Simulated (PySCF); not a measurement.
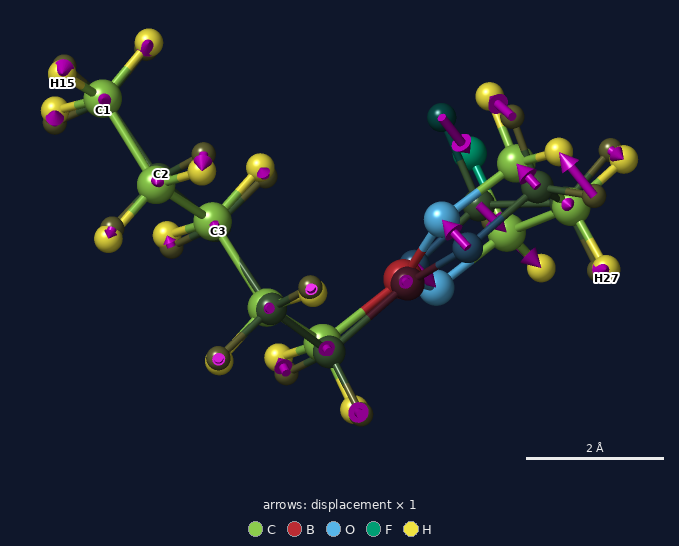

A relaxation of C₈H₁₆BFO₂. The starting structure is drawn faded, the final one solid; purple arrows show the displacements, at their true length. The two geometries are superimposed by the best rigid fit.

A ball-and-stick model, seen at a tilt.

The start comes from GFN2-xTB. Its atoms were then displaced at random by about 0.01 Å.

These are results of PBE0-D3(BJ)/def2-SVP geometry optimisation, gas phase in PySCF 2.14.0, density-fitted response routines, not measurements. 

What did the optimiser do to the structure, and how much energy did it gain?

Over 19 geometry steps the energy falls by 0.200 eV. An H atom moves most after the best rigid fit: 0.99 Å. By element the largest moves are H 0.99 Å, F 0.91 Å, O 0.59 Å, C 0.58 Å, B 0.21 Å. Some distances before and after: B–C 1.604 → 1.570 Å, C–H 1.074 → 1.100 Å, C–C 1.496 → 1.520 Å, C–C 1.546 → 1.523 Å. Bond angles that change, for instance: C–C–H 105.3° → 109.0°, C–C–B 111.6° → 115.2°, B–C–H 109.5° → 106.1°. Among other motions, torsion angles change about B–C by about 30°.

The PBE0-D3(BJ)/def2-SVP geometry optimisation behind this (28 atoms in its input) needed 5.2 min of wall time on 2 threads of Intel Xeon 6975P-C, with a peak memory of 1.5 GiB. The host was shared with other jobs.
